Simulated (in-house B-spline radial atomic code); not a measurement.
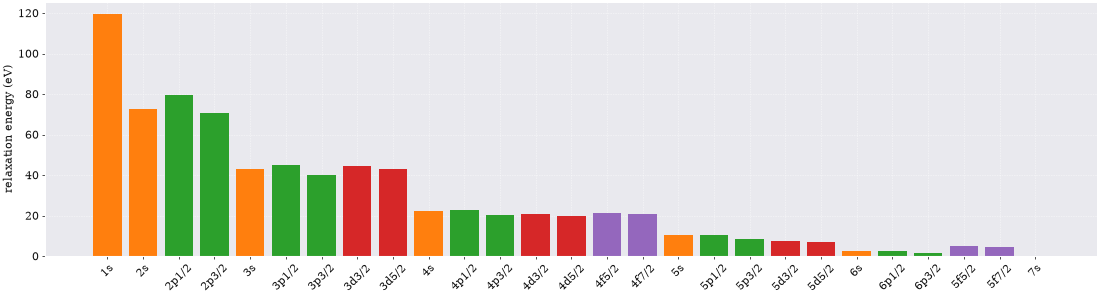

Lr⁺ (Z = 103, 102 electrons) in the configuration [Rn] 5f14 7s2. Theory: Dirac-Hartree-Fock, average of configuration, Fermi nucleus, basis-set limit (computed with an in-house B-spline radial code). One electron is taken from each of the shells shown in turn, and the ion is relaxed; bars are coloured by l. The plot shows the relaxation energy, Koopmans' value −ε less the difference of self-consistent energies.

Which hole relaxes most, and what are the binding energies?

Among the shells shown the largest bar is that of 1s. 1s: −ε = 154.2 keV, relaxed 154.1 keV, relaxation 119.6 eV; 2s: −ε = 30.34 keV, relaxed 30.27 keV, relaxation 72.5 eV; 2p1/2: −ε = 29.36 keV, relaxed 29.28 keV, relaxation 79.3 eV; 2p3/2: −ε = 22.53 keV, relaxed 22.46 keV, relaxation 70.4 eV; 3s: −ε = 8027 eV, relaxed 7984 eV, relaxation 43.1 eV; 3p1/2: −ε = 7576 eV, relaxed 7531 eV, relaxation 45.1 eV; 3p3/2: −ε = 5942 eV, relaxed 5902 eV, relaxation 40.2 eV; 3d3/2: −ε = 5249 eV, relaxed 5205 eV, relaxation 44.4 eV.

Cost: 28 timed runs behind this needed 1.8 to 2.4 s of wall time each (median 2 s), on one thread (processor not recorded).
